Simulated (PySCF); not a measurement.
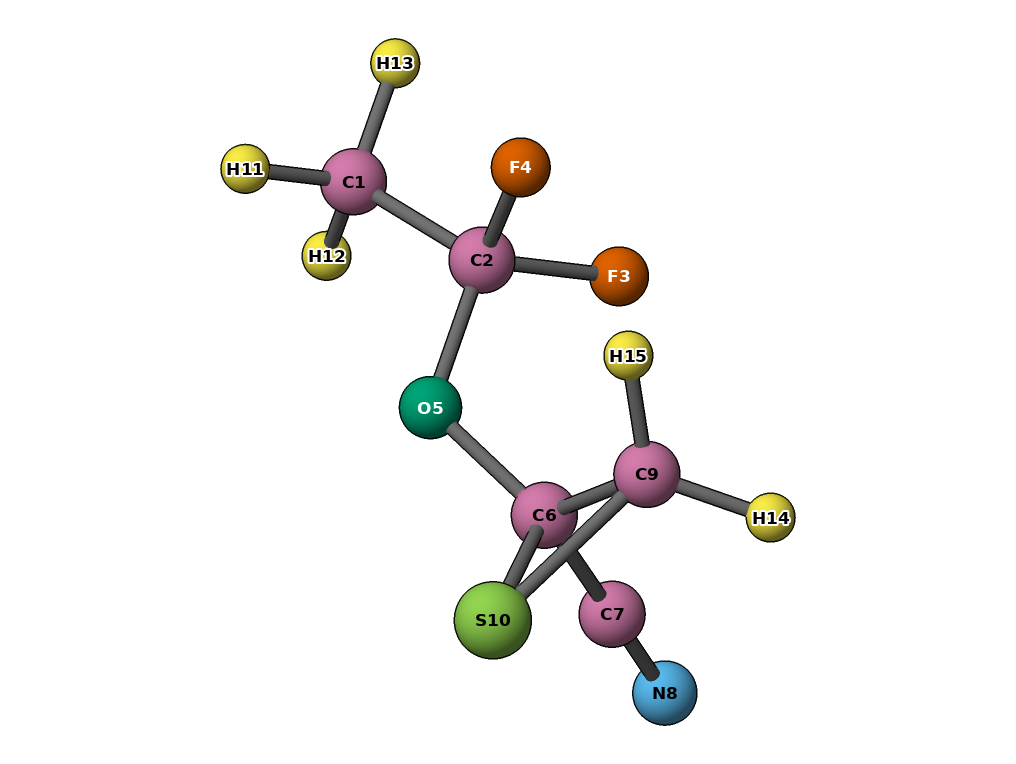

The questions are on IAO charges. The geometry was computed by an optimisation with PBE0-D3(BJ)/def2-SVP. No frequency run is at hand to confirm it as a minimum. Method: PBE0/pcSseg-1 in benzene (IEF-PCM) (PySCF 2.14.0).

Give the IAO charges atom by atom.

```tsv
atom	value (e)
C1	−0.45
C2	0.72
F3	−0.30
F4	−0.31
O5	−0.36
C6	0.12
C7	0.13
N8	−0.24
C9	−0.32
S10	0.09
H11	0.18
H12	0.18
H13	0.17
H14	0.19
H15	0.19
```

Run time: the PBE0/pcSseg-1 NMR shielding run behind this (15 atoms in its input) took 50 s of wall time on one thread (processor not recorded).
